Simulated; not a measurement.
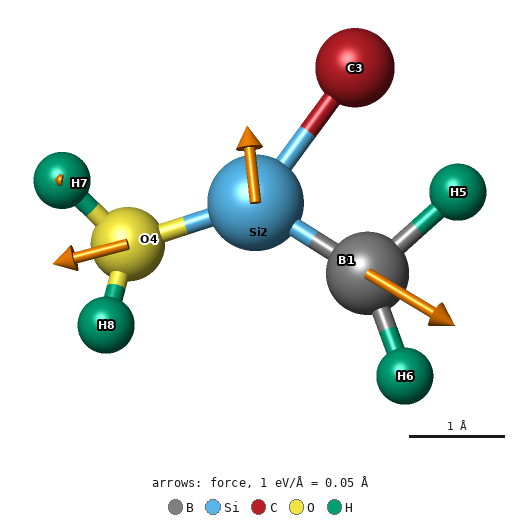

Starting geometry of CH4BOSi (charge +1) with the computed forces as orange arrows. A ball-and-stick model, seen at a tilt.



Computed with an electronic-structure code, RKS PBE-D4/def2-SVP. (force threshold 0.03 eV/Å; at most 250 steps)

### What follows when this structure is relaxed?

It isn't relaxed: the largest force vector, on B1, is 22.15 eV/Å. The final displacements have little in common with the starting forces (cosine between the two patterns 0.04). The largest move after the best rigid fit is that of H6, 1.94 Å. Largest moves by element: H 1.94 Å, C 1.78 Å, Si 1.56 Å, B 1.13 Å, O 0.54 Å. Near-neighbour distances that change, for instance: B1–Si2 1.436 → 2.828 Å, B1–H5 1.279 → 2.145 Å, B1–C3 2.221 → 1.410 Å, C3–H5 1.770 → 1.110 Å. New bonds form: B1–C3 (2.22 → 1.41 Å), C3–H5 (1.77 → 1.11 Å). Bonds break: B1–H5 (1.28 → 2.15 Å), B1–Si2 (1.44 → 2.83 Å). Among the angles between lasting bonds that change: C3–Si2–O4 142.2° → 94.1°, Si2–O4–H7 116.0° → 130.2°, Si2–O4–H8 115.1° → 120.4°. After 23 geometry steps the energy has fallen by 1151.5 kJ/mol. Largest force component: 16 eV/Å at the start, 0.0038 eV/Å at the end. The run took 35 s on 2 threads of Intel Xeon Platinum 8259CL @ 2.50GHz, with other jobs on the host.
